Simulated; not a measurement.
# Band gap in an electric field: In₂Se₂ bilayer, AB

Runs of an In₂Se₂ bilayer, AB, by PBE; each point is a run of its own. Spin–orbit coupling is left out.

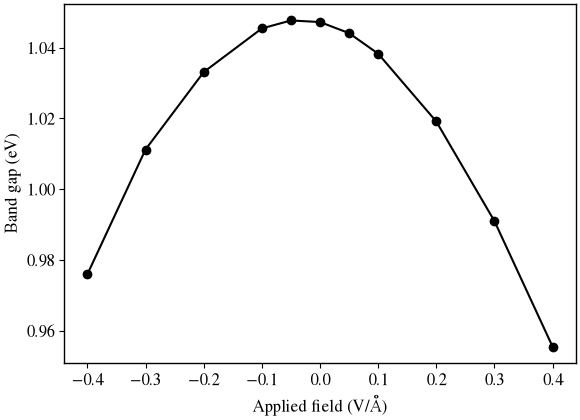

Without a field the gap is 1.05 eV; at 0.4 V/Å it is 0.96 eV.

| Applied field (V/Å) | Band gap (eV) |
| --- | --- |
| −0.4 | 0.976 |
| −0.3 | 1.01 |
| −0.2 | 1.03 |
| −0.1 | 1.05 |
| −0.05 | 1.05 |
| 0 | 1.05 |
| 0.05 | 1.04 |
| 0.1 | 1.04 |
| 0.2 | 1.02 |
| 0.3 | 0.991 |
| 0.4 | 0.955 |

Values given without a source come from calculations.

Wall times in the study that this comes from, which may hold more runs than are used here (PBE-D3(BJ), InSe, 8 atoms, k-mesh 12×12×1, cutoff 420 eV), all on 4 threads of Intel Xeon at 2.50GHz (Skylake/Cascade Lake), shared host:

| run | runs | wall time |
| --- | --- | --- |
| SCF, bands and DOS | 1 | 60 s |
| SCF and bands | 10 | 61 to 69 s each |
